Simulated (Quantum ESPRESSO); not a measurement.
# Carriers in CO2 (invented, CdI2 type), part 2 of 6

Aim: where do the bands of CO2 (invented, CdI2 type) have their extrema, how heavy are electrons and holes, and what Seebeck coefficient follows?

Quantum ESPRESSO 7.5; DFT PBEsol, scalar-relativistic, plane waves, GBRV ultrasoft pseudopotentials.

So far, gap on the ground-state mesh (eV): step 2 (a first look on a coarse mesh) 4.61.

## 3. Relaxing the structure

Gaps and masses hang on the geometry, which is therefore relaxed at this level first.

Input file relax.in:

```
&CONTROL
  calculation   = 'vc-relax'
  prefix        = 'x'
  outdir        = './tmp'
  pseudo_dir    = './pseudo'
  tprnfor       = .true.
  tstress       = .true.
  forc_conv_thr = 2.0d-05
  etot_conv_thr = 1.0d-07
  nstep         = 40
/
&SYSTEM
  ibrav       = 0
  nat         = 3
  ntyp        = 2
  ecutwfc     = 45.0
  ecutrho     = 270.0
  occupations = 'fixed'
  nbnd        = 10
/
&ELECTRONS
  conv_thr         = 1.0d-11
  mixing_beta      = 0.7
  electron_maxstep = 100
/
&IONS
/
&CELL
  press_conv_thr = 0.1
/
ATOMIC_SPECIES
 C      12.0110  C.upf
 O      15.9990  O.upf
CELL_PARAMETERS angstrom
     2.262739861    0.000000000    0.000000000
    -1.131369930    1.959590201    0.000000000
     0.000000000    0.000000000    4.747520000
ATOMIC_POSITIONS crystal
 C      0.000000000   0.000000000   0.000000000
 O      0.333333333   0.666666667   0.194577000
 O      0.666666667   0.333333333   0.805423000
K_POINTS automatic
 12 12 4 0 0 0
```

Command:

```bash
$ OMP_NUM_THREADS=1 mpirun -n 4 pw.x -nk 4 -in relax.in > relax.out
```

What it wrote:

```text
[banner, memory and clock lines left out]
Program PWSCF v.7.5

     Message from routine setup:
     using ibrav=0 with symmetry is DISCOURAGED, use correct ibrav instead

     G-vector sticks info

     bravais-lattice index     =            0
     lattice parameter (alat)  =       4.2760  a.u.
     unit-cell volume          =     142.0572 (a.u.)^3
     number of atoms/cell      =            3
     number of atomic types    =            2
     number of electrons       =        16.00
     number of Kohn-Sham states=           10
     kinetic-energy cutoff     =      45.0000  Ry
     charge density cutoff     =     270.0000  Ry
     scf convergence threshold =      1.0E-11
     mixing beta               =       0.7000
     number of iterations used =            8  plain     mixing
     energy convergence thresh.=      1.0E-07
     force convergence thresh. =      2.0E-05
     press convergence thresh. =      1.0E-01
     Exchange-correlation= SLA  PW   PSX  PSC
                           (   1   4  10   8   0   0   0)
     nstep                     =           40

     celldm(1)=   4.275959  celldm(2)=   0.000000  celldm(3)=   0.000000
     celldm(4)=   0.000000  celldm(5)=   0.000000  celldm(6)=   0.000000

     crystal axes: (cart. coord. in units of alat)
               a(1) = (   1.000000   0.000000   0.000000 )
               a(2) = (  -0.500000   0.866025   0.000000 )
               a(3) = (   0.000000   0.000000   2.098129 )

     reciprocal axes: (cart. coord. in units 2 pi/alat)
               b(1) = (  1.000000  0.577350 -0.000000 )
               b(2) = (  0.000000  1.154701  0.000000 )
               b(3) = (  0.000000 -0.000000  0.476615 )

     PseudoPot. # 1 for C  read from file:
     ./pseudo/C.upf
     Pseudo is Ultrasoft + core correction, Zval =  4.0
     Using radial grid of  721 points,  4 beta functions with:
                l(1) =   0
                l(2) =   0
                l(3) =   1
                l(4) =   1
     Q(r) pseudized with  8 coefficients,  rinner =    1.100   1.100   1.100

     PseudoPot. # 2 for O  read from file:
     ./pseudo/O.upf
     Pseudo is Ultrasoft + core correction, Zval =  6.0
     Using radial grid of  737 points,  5 beta functions with:
                l(1) =   0
                l(2) =   0
                l(3) =   1
                l(4) =   1
                l(5) =   2
     Q(r) pseudized with  8 coefficients,  rinner =    0.900   0.900   0.900
                                                       0.900   0.900

     atomic species   valence    mass     pseudopotential
     C                 4.00    12.01100     C ( 1.00)
     O                 6.00    15.99900     O ( 1.00)

     12 Sym. Ops., with inversion, found

   Cartesian axes

     site n.     atom                  positions (alat units)
         1        C      tau(   1) = (   0.0000000   0.0000000   0.0000000  )
         2        O      tau(   2) = (  -0.0000000   0.5773503   0.4082476  )
         3        O      tau(   3) = (   0.5000000   0.2886751   1.6898813  )

     number of k points=    69
                       cart. coord. in units 2pi/alat
        k(    1) = (   0.0000000   0.0000000   0.0000000), wk =   0.0034722
        k(    2) = (   0.0000000   0.0000000   0.1191538), wk =   0.0069444
        k(    3) = (   0.0000000   0.0000000  -0.2383076), wk =   0.0034722
        k(    4) = (   0.0000000   0.0962250   0.0000000), wk =   0.0208333
        k(    5) = (   0.0000000   0.0962250   0.1191538), wk =   0.0208333
        k(    6) = (   0.0000000   0.0962250  -0.2383076), wk =   0.0208333
        k(    7) = (   0.0000000   0.1924501   0.0000000), wk =   0.0208333
        k(    8) = (   0.0000000   0.1924501   0.1191538), wk =   0.0208333
        k(    9) = (   0.0000000   0.1924501  -0.2383076), wk =   0.0208333
        k(   10) = (   0.0000000   0.2886751   0.0000000), wk =   0.0208333
        k(   11) = (   0.0000000   0.2886751   0.1191538), wk =   0.0208333
        k(   12) = (   0.0000000   0.2886751  -0.2383076), wk =   0.0208333
        k(   13) = (   0.0000000   0.3849002   0.0000000), wk =   0.0208333
        k(   14) = (   0.0000000   0.3849002   0.1191538), wk =   0.0208333
        k(   15) = (   0.0000000   0.3849002  -0.2383076), wk =   0.0208333
        k(   16) = (   0.0000000   0.4811252   0.0000000), wk =   0.0208333
[...]
Dense  grid:    10691 G-vectors     FFT dimensions: (  24,  24,  48)

     Smooth grid:     5733 G-vectors     FFT dimensions: (  20,  20,  40)

     Check: negative core charge=   -0.000004

     Initial potential from superposition of free atoms

     starting charge      16.0000, renormalised to      16.0000
     Starting wfcs are   12 randomized atomic wfcs

     per-process dynamical memory:    16.7 Mb

     Self-consistent Calculation

     iteration #  1     ecut=    45.00 Ry     beta= 0.70
     Davidson diagonalization with overlap
     ethr =  1.00E-02,  avg # of iterations =  2.0

     total energy              =     -75.38731615 Ry
     estimated scf accuracy    <       0.34805390 Ry

     iteration #  2     ecut=    45.00 Ry     beta= 0.70
     Davidson diagonalization with overlap
     ethr =  2.18E-03,  avg # of iterations =  3.3

     total energy              =     -75.44350333 Ry
     estimated scf accuracy    <       0.70430628 Ry

     iteration #  3     ecut=    45.00 Ry     beta= 0.70
     Davidson diagonalization with overlap
     ethr =  2.18E-03,  avg # of iterations =  2.3

     total energy              =     -75.56093852 Ry
     estimated scf accuracy    <       0.00276801 Ry

     iteration #  4     ecut=    45.00 Ry     beta= 0.70
     Davidson diagonalization with overlap
     ethr =  1.73E-05,  avg # of iterations =  5.4

     total energy              =     -75.56397334 Ry
     estimated scf accuracy    <       0.00271594 Ry

     iteration #  5     ecut=    45.00 Ry     beta= 0.70
     Davidson diagonalization with overlap
     ethr =  1.70E-05,  avg # of iterations =  2.0

     total energy              =     -75.56425044 Ry
     estimated scf accuracy    <       0.00009895 Ry

     iteration #  6     ecut=    45.00 Ry     beta= 0.70
     Davidson diagonalization with overlap
     ethr =  6.18E-07,  avg # of iterations =  4.0

     total energy              =     -75.56429717 Ry
     estimated scf accuracy    <       0.00003373 Ry

     iteration #  7     ecut=    45.00 Ry     beta= 0.70
     Davidson diagonalization with overlap
     ethr =  2.11E-07,  avg # of iterations =  1.8

     total energy              =     -75.56430123 Ry
     estimated scf accuracy    <       0.00000093 Ry

[...]
atomic species   valence    mass     pseudopotential
     C                 4.00    12.01100     C ( 1.00)
     O                 6.00    15.99900     O ( 1.00)

     12 Sym. Ops., with inversion, found

   Cartesian axes

     site n.     atom                  positions (alat units)
         1        C      tau(   1) = (  -0.0000000   0.0000000  -0.0000000  )
         2        O      tau(   2) = (  -0.0000000   0.5991228   0.3869481  )
         3        O      tau(   3) = (   0.5188556   0.2995614   1.8685657  )

     number of k points=    69
                       cart. coord. in units 2pi/alat
[...]
k(   62) = (   0.0000000   0.4636408  -0.1108395), wk =   0.0208333
        k(   63) = (  -0.0803049   0.2318204  -0.1108395), wk =   0.0416667
        k(   64) = (  -0.0803049   0.3245485  -0.1108395), wk =   0.0416667
        k(   65) = (  -0.0803049   0.4172767  -0.1108395), wk =   0.0416667
        k(   66) = (  -0.0803049   0.5100049  -0.1108395), wk =   0.0416667
        k(   67) = (  -0.1606099   0.3709126  -0.1108395), wk =   0.0416667
        k(   68) = (  -0.1606099   0.4636408  -0.1108395), wk =   0.0416667
        k(   69) = (  -0.2409148   0.5100049  -0.1108395), wk =   0.0416667

     Dense  grid:    12357 G-vectors     FFT dimensions: (  24,  24,  54)

     Smooth grid:     6761 G-vectors     FFT dimensions: (  20,  20,  45)

     Check: negative core charge=   -0.000004

     Initial potential from superposition of free atoms

     starting charge      16.0000, renormalised to      16.0000
     Starting wfcs are   12 randomized atomic wfcs

     per-process dynamical memory:    22.3 Mb

     Self-consistent Calculation

[...]
total energy              =     -75.58322678 Ry
[...]
iteration #  7     ecut=    45.00 Ry     beta= 0.70
     Davidson diagonalization with overlap
     ethr =  2.01E-08,  avg # of iterations =  3.7

     total energy              =     -75.58323487 Ry
     estimated scf accuracy    <       0.00000046 Ry

     iteration #  8     ecut=    45.00 Ry     beta= 0.70
     Davidson diagonalization with overlap
     ethr =  2.85E-09,  avg # of iterations =  1.5

     total energy              =     -75.58323481 Ry
     estimated scf accuracy    <       0.00000019 Ry

     iteration #  9     ecut=    45.00 Ry     beta= 0.70
     Davidson diagonalization with overlap
     ethr =  1.19E-09,  avg # of iterations =  2.2

     total energy              =     -75.58323485 Ry
     estimated scf accuracy    <          6.5E-11 Ry

     iteration # 10     ecut=    45.00 Ry     beta= 0.70
     Davidson diagonalization with overlap
     ethr =  4.04E-13,  avg # of iterations =  5.9

     total energy              =     -75.58323485 Ry
     estimated scf accuracy    <          2.3E-10 Ry

     iteration # 11     ecut=    45.00 Ry     beta= 0.70
     Davidson diagonalization with overlap
     ethr =  4.04E-13,  avg # of iterations =  1.0

     total energy              =     -75.58323485 Ry
     estimated scf accuracy    <          1.8E-10 Ry

     iteration # 12     ecut=    45.00 Ry     beta= 0.70
     Davidson diagonalization with overlap
     ethr =  4.04E-13,  avg # of iterations =  2.9

     total energy              =     -75.58323485 Ry
     estimated scf accuracy    <          2.1E-12 Ry

     iteration # 13     ecut=    45.00 Ry     beta= 0.70
     Davidson diagonalization with overlap
     ethr =  1.00E-13,  avg # of iterations =  1.0

     total energy              =     -75.58323485 Ry
     estimated scf accuracy    <          6.5E-13 Ry

     iteration # 14     ecut=    45.00 Ry     beta= 0.70
     Davidson diagonalization with overlap
     ethr =  1.00E-13,  avg # of iterations =  1.0

     End of self-consistent calculation

[...]
k =-0.0000-0.0000-0.2217 (   848 PWs)   bands (ev):

[...]
k =-0.0000-0.5564 0.0000 (   844 PWs)   bands (ev):

[...]
k =-0.0000-0.5564 0.1108 (   828 PWs)   bands (ev):

[...]
k =-0.0000-0.5564-0.2217 (   852 PWs)   bands (ev):

[...]
k = 0.0803 0.5100 0.1108 (   835 PWs)   bands (ev):

[...]
k = 0.1606 0.2782 0.1108 (   839 PWs)   bands (ev):

[...]
k = 0.1606 0.3709 0.1108 (   837 PWs)   bands (ev):

[...]
k = 0.1606 0.4636 0.1108 (   837 PWs)   bands (ev):

[...]
k = 0.1606 0.5564 0.1108 (   834 PWs)   bands (ev):

[...]
k = 0.2409 0.4173 0.1108 (   839 PWs)   bands (ev):

[...]
k = 0.2409 0.5100 0.1108 (   831 PWs)   bands (ev):

[...]
k = 0.2409 0.5100-0.2217 (   834 PWs)   bands (ev):

[...]
k = 0.3212 0.5564-0.0000 (   825 PWs)   bands (ev):

[...]
k = 0.3212 0.5564 0.1108 (   846 PWs)   bands (ev):

[...]
k = 0.3212 0.5564-0.2217 (   840 PWs)   bands (ev):

[...]
k = 0.0000 0.0927-0.1108 (   843 PWs)   bands (ev):

[...]
k = 0.0000 0.1855-0.1108 (   837 PWs)   bands (ev):

[...]
k = 0.0000 0.2782-0.1108 (   835 PWs)   bands (ev):

[...]
k = 0.0000 0.3709-0.1108 (   839 PWs)   bands (ev):

[...]
k = 0.0000 0.4636-0.1108 (   840 PWs)   bands (ev):

   -15.9243 -12.8684  -6.4399  -3.7017  -0.7658   1.1862   4.0691   4.2810
     9.5731  13.0807

          k =-0.0803 0.2318-0.1108 (   837 PWs)   bands (ev):

   -18.7455 -13.5624  -2.2040  -1.2458  -0.1993   2.4808   3.8902   4.1391
    11.1109  12.5536

          k =-0.0803 0.3245-0.1108 (   837 PWs)   bands (ev):

   -17.7236 -13.0005  -4.2801  -2.0926  -0.4993   1.2558   3.8278   4.3224
    10.6058  13.2375

          k =-0.0803 0.4173-0.1108 (   838 PWs)   bands (ev):

   -16.4640 -12.7126  -5.9653  -3.1878  -0.9229   0.9782   3.7638   4.3634
    10.1573  13.5089

          k =-0.0803 0.5100-0.1108 (   835 PWs)   bands (ev):

   -15.2337 -13.0699  -6.6137  -4.1235  -1.3555   1.1966   3.8535   4.1883
     9.9038  13.4630

          k =-0.1606 0.3709-0.1108 (   837 PWs)   bands (ev):

   -16.7519 -12.6499  -5.1733  -3.5105  -0.8815   0.9242   2.9785   4.5415
    11.1675  13.4329

          k =-0.1606 0.4636-0.1108 (   837 PWs)   bands (ev):

   -15.4692 -12.7127  -6.4645  -3.8633  -1.7268   0.4938   3.2473   4.4558
    10.8930  14.0707

          k =-0.2409 0.5100-0.1108 (   831 PWs)   bands (ev):

   -14.3959 -12.9374  -7.1621  -3.5745  -2.3072  -0.8957   3.4680   4.3047
    11.4694  14.4715

     highest occupied, lowest unoccupied level (ev):     4.6545    9.4432

!    total energy              =     -75.58323485 Ry
     estimated scf accuracy    <          2.6E-16 Ry

     The total energy is the sum of the following terms:
     one-electron contribution =     -49.60985921 Ry
     hartree contribution      =      34.00330931 Ry
     xc contribution           =     -17.85511945 Ry
     ewald contribution        =     -42.12156550 Ry

     convergence has been achieved in  14 iterations

     Forces acting on atoms (cartesian axes, Ry/au):

     atom    1 type  1   force =     0.00000000    0.00000000    0.00000000
     atom    2 type  2   force =    -0.00000000   -0.00000000   -0.00011563
     atom    3 type  2   force =     0.00000000    0.00000000    0.00011563

     Total force =     0.000164     Total SCF correction =     0.000000

     Computing stress (Cartesian axis) and pressure

          total   stress  (Ry/bohr**3)                   (kbar)     P=       -0.58
  -0.00000573   0.00000000   0.00000000           -0.84        0.00        0.00
   0.00000000  -0.00000573   0.00000000            0.00       -0.84        0.00
  -0.00000000  -0.00000000  -0.00000033           -0.00       -0.00       -0.05

     XML data file, charge density, pseudopotentials, collected wavefunctions
```

Elapsed: 23 s, on 4 MPI ranks of Arm Neoverse V2, shared host; peak memory 0.08 GiB.

Step by step:

```csv
step,energy less that of the first step (eV),largest force (eV/Å),volume (Å³)
1,0.0000,1.8724,21.05
2,-0.1805,0.8841,22.56
3,-0.2403,0.0562,22.30
4,-0.2425,0.0041,22.06
5,-0.2433,0.0921,22.19
6,-0.2439,0.1009,22.28
7,-0.2448,0.1045,22.40
8,-0.2460,0.0990,22.56
9,-0.2476,0.0837,22.78
10,-0.2496,0.0549,23.10
11,-0.2516,0.0080,23.56
12,-0.2528,0.0566,24.25
13,-0.2528,0.0047,24.30
14,-0.2528,0.0023,24.35
15,-0.2529,0.0004,24.37
16,-0.2529,0.0000,24.37
17,-0.2576,0.0030,24.37
```

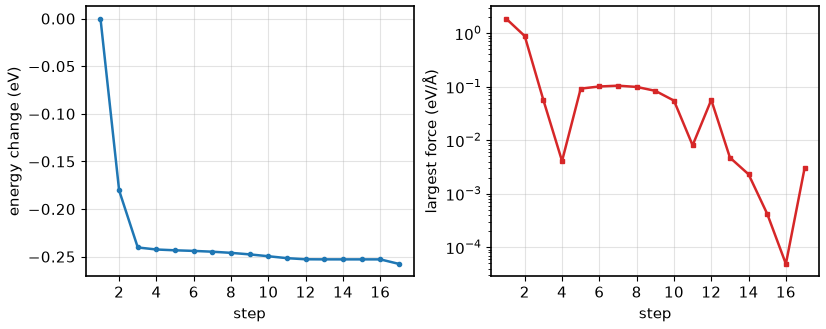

Energy and largest force along the relaxation.

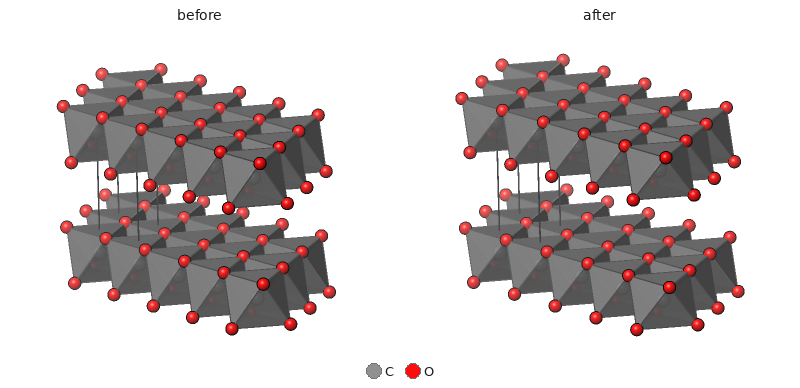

Before and after, at one scale.

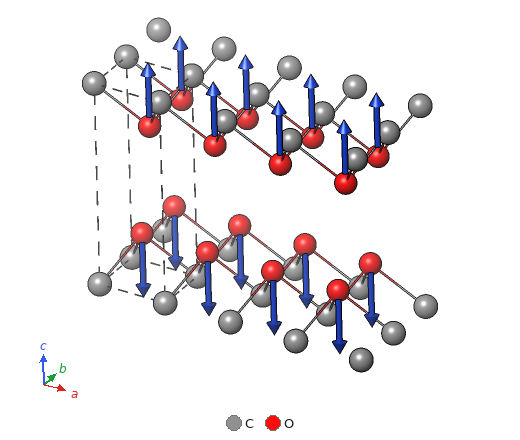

Displacements in the relaxation, exaggerated, measured against the changing cell; the longest in the cell stands for 0.12 Å. Bonds to atoms that aren't drawn are left out. 4×2×1 cells are drawn. Some periodic images of atoms are drawn too.

```csv
"conventional cell, symmetrised",before,after,change
a (Å),2.263,2.348,+3.8 %
b (Å),2.263,2.348,+3.8 %
c (Å),4.748,5.104,+7.5 %
volume (Å³/atom),7.02,8.12,+15.8 %
```

The atoms that moved most (Å, as changes of fractional coordinates times the final cell):

```csv
atom,dx,dy,dz,length
O2,0.000,0.000,-0.117,0.117
O3,0.000,0.000,0.117,0.117
```

The relaxed structure:

```cif
data_structure
_symmetry_space_group_name_H-M 'P 1'
_symmetry_Int_Tables_number 1
_cell_length_a 2.3481
_cell_length_b 2.3481
_cell_length_c 5.1036
_cell_angle_alpha 90.000
_cell_angle_beta 90.000
_cell_angle_gamma 120.000
_cell_volume 24.37
loop_
_atom_site_label
_atom_site_type_symbol
_atom_site_fract_x
_atom_site_fract_y
_atom_site_fract_z
_atom_site_occupancy
C1 C 0.00000 0.00000 0.00000 1
O2 O 0.33333 0.66667 0.17156 1
O3 O 0.66667 0.33333 0.82844 1
```

Numbers from this step:

| Quantity | Value |
| --- | --- |
| free energy | -1028.3623 eV |
| energy per atom | -342.7874 eV |
| volume per atom | 8.123 Å³ |
| pressure | -0.05767 GPa |
| gap on the ground-state mesh | 4.789 eV |

The relaxation ends with a largest force of 0.0030 eV/Å.

[end of part 2 of 6]

[Launcher and loader lines and one remark on files are left out of these logs.]

[Logs are printed without paths, hosts, clocks, repeated set-up lines and the standing remarks that a program may print on its own settings, such as how far it seeks lower states.]

[Hosts, paths, dates, database ids (printed as entryN), source tags and the programs' standing remarks are cut or masked in the printed files.]
